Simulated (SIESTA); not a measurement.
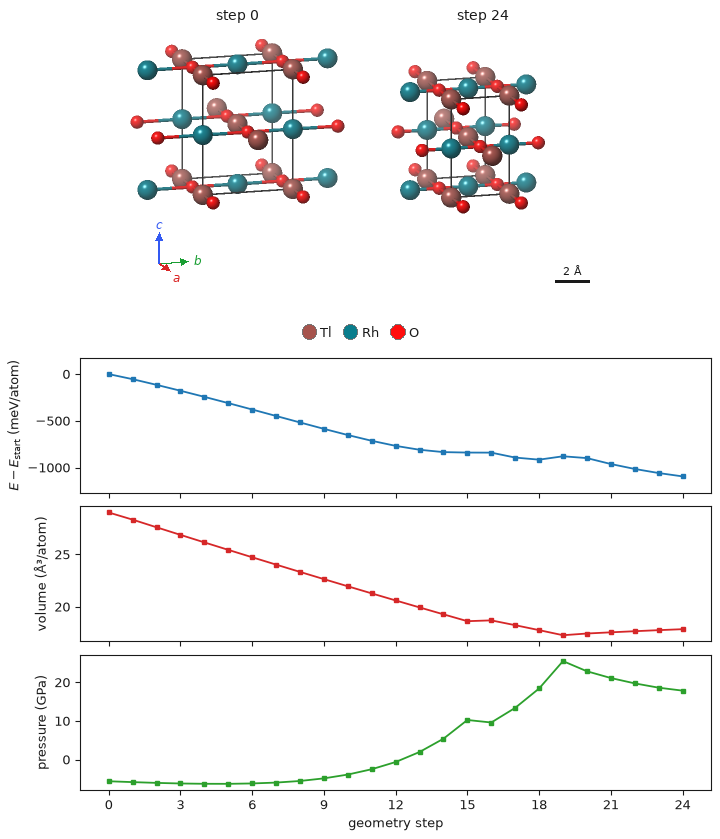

First and last geometry of a relaxation of solid TlRhO (a generated structure, set up in Immm), with the history of the run. Style: ball-and-stick. Shown: the conventional cell (2 times the calculation's cell), slightly off an axis. Lengths and directions refer to the drawn axes.

The run lets cell and atoms move.

These are results of SIESTA, Kohn-Sham DFT of a periodic cell, PBE, PseudoDojo 0.4 standard, converted to PSML, not measurements.

Input
```
SystemName                      TlRhO
SystemLabel                     TlRhO
NumberOfSpecies                 3
NumberOfAtoms                   3
%block ChemicalSpeciesLabel
  1  81 Tl
  2  45 Rh
  3   8 O
%endblock ChemicalSpeciesLabel
%include structure.fdf

%block kgrid.MonkhorstPack
    6   0   0  0.0
    0   6   0  0.0
    0   0   6  0.0
%endblock kgrid.MonkhorstPack
XC.Functional                   GGA
XC.Authors                      PBE
PAO.BasisSize                   DZP
PAO.EnergyShift                 0.002 Ry
Mesh.Cutoff                     800 Ry
OccupationFunction              FD
ElectronicTemperature           0.05 eV
MaxSCFIterations                120
SCF.MustConverge                false
SCF.Mixer.Method                Pulay
SCF.Mixer.Weight                0.25
SCF.Mixer.History               8
SCF.DM.Tolerance                5.0e-05
SCF.H.Tolerance                 1.0e-03 eV
WriteForces                     true
Charge.Mulliken                 end
MD.TypeOfRun                    CG
MD.Steps                        40
MD.MaxForceTol                  0.04 eV/Ang
MD.MaxDispl                     0.1 Ang
WriteCoorStep                   true
AtomCoorFormatOut               Fractional
MD.VariableCell                 true
MD.MaxStressTol                 0.1 GPa
%block PAO.Basis
  Tl 4
  n=6 0 2
    6.899 0.000
  n=6 1 2
    9.500 0.000
  n=5 2 1
    4.687
  n=6 2 1
    9.500
%endblock PAO.Basis
```

Command:
```bash
siesta < TlRhO.fdf > TlRhO.out 2>&1
```

Did the run converge, and what did it change?

The run was cut off at its time limit before the relaxation converged, so the last structure is only a point on the way. The atoms keep their places relative to the cell (all moves are under 0.005 Å). The drawn cell changes as follows: a 4.338 → 5.050 Å (+16.4 %), b 5.536 → 3.571 Å (−35.5 %), c 7.249 → 5.942 Å (−18.0 %); the volume changes by −38.4 %. Among the contacts that change: O–Rh 2.768 → 1.786 Å, O–Tl 2.169 → 2.525 Å. The space group stays Immm (No. 71). After 24 geometry steps the energy has fallen by 1094 meV per atom. All forces vanish by symmetry, so only the cell relaxes. Pressure: −5.61 GPa at the start and 17.86 GPa at the end.

The PBE cell relaxation behind this (3 atoms in its input) was stopped at its time limit after 46 min of wall time on one thread of Arm Neoverse V1. The host was shared with other jobs.
